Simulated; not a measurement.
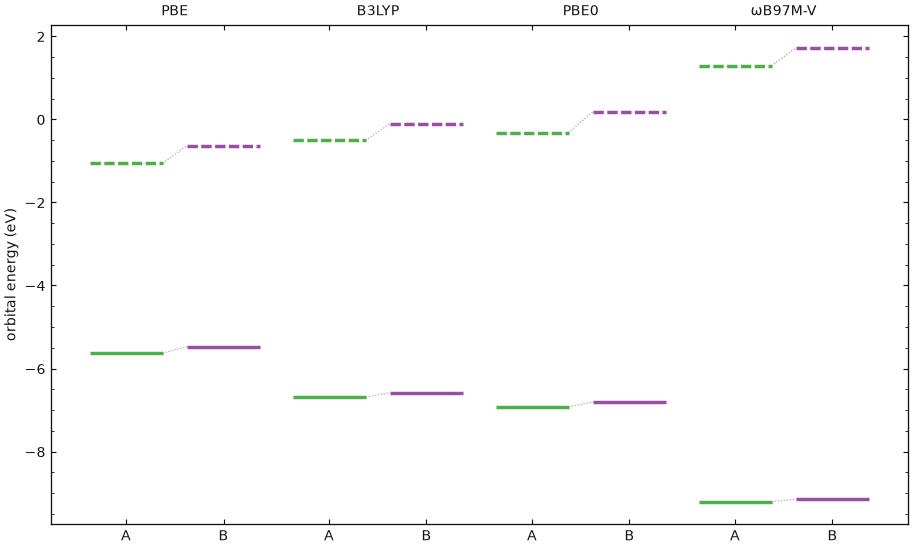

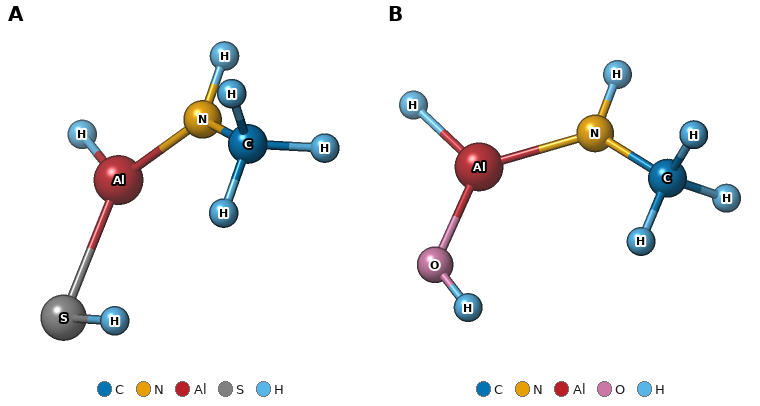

One change: A, CH₆AlNS (SMILES C[NH][AlH][SH]), becomes B, CH₆AlNO (SMILES C[NH][AlH][OH]). SH on Al is replaced by OH. HOMO (solid) and LUMO (dashed) computed in def2-TZVPP at PBE0-D4/def2-TZVP geometries, both minima by their frequencies, gas phase. Empty levels above zero depend strongly on the basis.

What does the change do to HOMO and LUMO?

Answer. PBE: the HOMO rises by 0.15 eV, the LUMO rises by 0.43 eV, and the separation goes from 4.57 to 4.84 eV. B3LYP: the HOMO rises by 0.10 eV, the LUMO rises by 0.40 eV, and the separation goes from 6.18 to 6.48 eV. PBE0: the HOMO rises by 0.11 eV, the LUMO rises by 0.50 eV, and the separation goes from 6.60 to 6.99 eV. ωB97M-V: the HOMO rises by 0.05 eV, the LUMO rises by 0.43 eV, and the separation goes from 10.49 to 10.87 eV.

Do the functionals agree on the effect?

Answer. They agree on the direction for both levels; the HOMO shift lies between 0.05 and 0.15 eV and the LUMO shift between 0.40 and 0.50 eV, while the separations themselves differ by up to 6.0 eV between functionals.

Caveats: one conformer of each flexible molecule.
